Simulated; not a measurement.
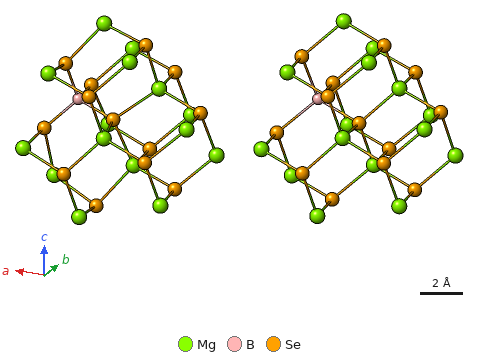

Two geometries of a defect cell of composition Mg30B2Se32, drawn at one scale. One is the start of a relaxation, the other its converged end. A ball-and-stick model of the atoms within 5.0 Å of the atom that moves most (axes of the cell of the calculation (origin shifted)), seen from a free direction.

Method: DFT, PBEsol, PAW, plane waves. Settings: plane-wave cutoff 420 eV; k-point mesh 1 × 1 × 1; mesh shifted by (0.25, 0.25, 0.25); no spin polarisation; atoms relaxed in a fixed cell; force threshold 0.03 eV/Å; at most 80 steps.

Which one is relaxed?

Answer. The left one is the relaxed one. The atom that moves furthest is a Se atom (0.45 Å along [1 −1 1]). By element the largest moves are Se 0.45 Å, Mg 0.11 Å, B 0.04 Å. The cell stays as it was. Some distances before and after: B–Se 2.586 → 2.145 Å, B–Se 2.567 → 2.158 Å, B–Se 2.551 → 2.164 Å, Mg–Se 2.512 → 2.673 Å. Bond angles that change, for instance: Mg–Se–Mg 112.1° → 101.7°, Se–Mg–Se 107.5° → 117.8°, Mg–Se–Mg 110.7° → 100.7°. The energy falls by 2.590 eV per cell of the calculation in 5 geometry steps. Largest force component: 0.89 eV/Å at the start, 0.021 eV/Å at the end. Cost: 11 s on 1 × NVIDIA GB300 Max-Q with 8 threads of Arm Neoverse-V2, peak memory 2.3 GiB.
